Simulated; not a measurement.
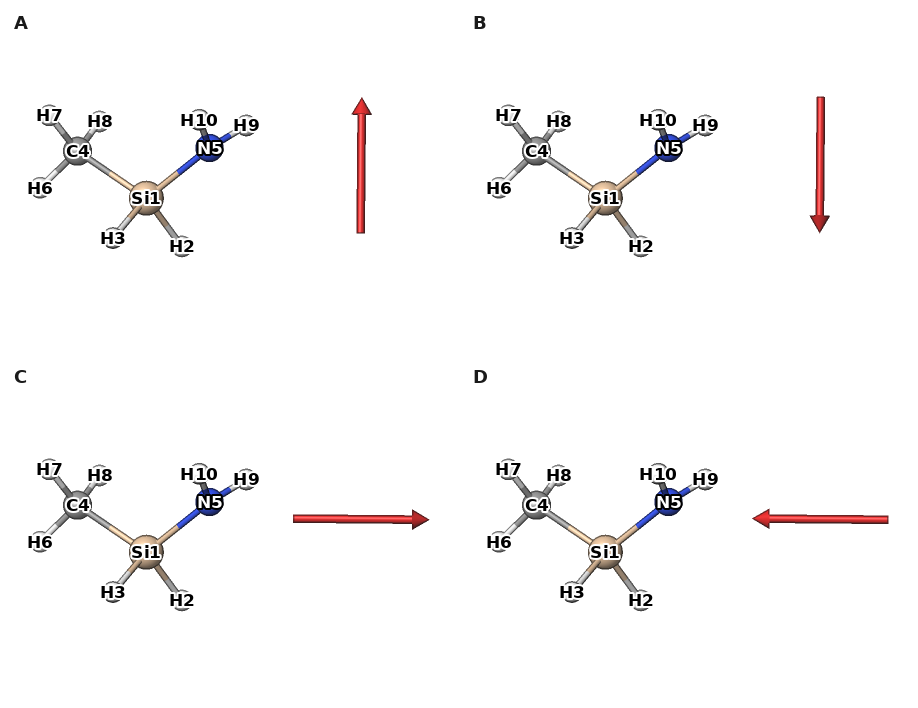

The same molecule four times, each with an arrow. The computed structure is the end point of a PBE0-D4/def2-TZVP optimisation. Method: RKS PBE0-D4/def2-TZVP.

Which arrow points along the dipole moment, from the negative to the positive end?

A. The dipole moment is 1.54 D; it points from the side of H2, H3 to the side of H7, H8 (the outermost atoms at the two ends).

Run time: the PBE0-D4/def2-TZVP vibrational analysis behind this (10 atoms in its input) took 2.2 min (wall time) on 4 threads of AMD EPYC. The host was shared, so the time is rough. The program was a development build.
